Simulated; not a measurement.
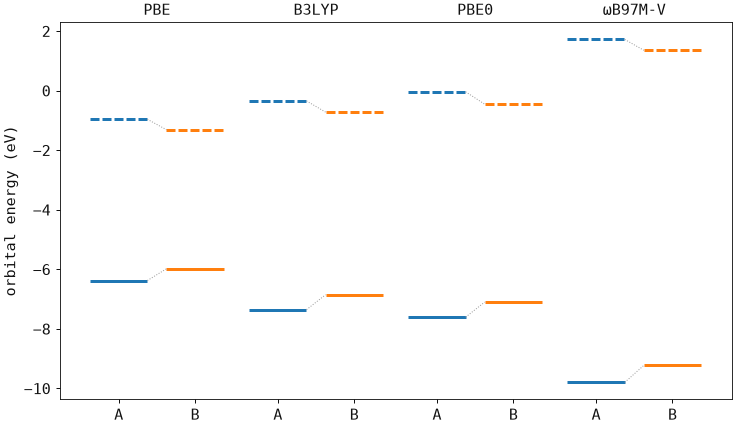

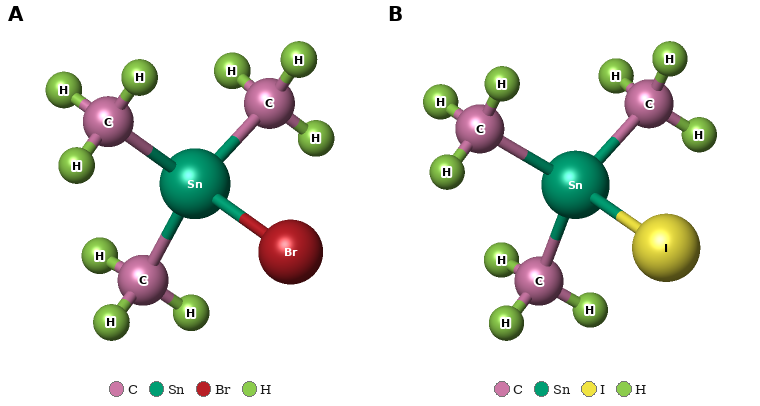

One change: A, C₃H₉BrSn (SMILES [CH3][Sn]([CH3])([CH3])[Br]), becomes B, C₃H₉ISn (SMILES [CH3][Sn]([CH3])([CH3])[I]). Br on Sn is replaced by I. HOMO (solid) and LUMO (dashed) computed in def2-TZVPP at PBE0-D4/def2-TZVP geometries, both minima by their frequencies, gas phase. Empty levels above zero depend strongly on the basis.

**What does the change do to HOMO and LUMO?**

PBE: the HOMO rises by 0.40 eV, the LUMO falls by 0.35 eV, and the separation goes from 5.42 to 4.67 eV. B3LYP: the HOMO rises by 0.50 eV, the LUMO falls by 0.38 eV, and the separation goes from 7.01 to 6.13 eV. PBE0: the HOMO rises by 0.51 eV, the LUMO falls by 0.42 eV, and the separation goes from 7.57 to 6.65 eV. ωB97M-V: the HOMO rises by 0.57 eV, the LUMO falls by 0.37 eV, and the separation goes from 11.52 to 10.58 eV.

**Do the functionals agree on the effect?**

They agree on the direction for both levels; the HOMO shift lies between 0.40 and 0.57 eV and the LUMO shift between −0.42 and −0.35 eV, while the separations themselves differ by up to 6.1 eV between functionals.

Caveats: core potentials past krypton; spin-orbit coupling is left out, and with Sn and I it can shift these values.
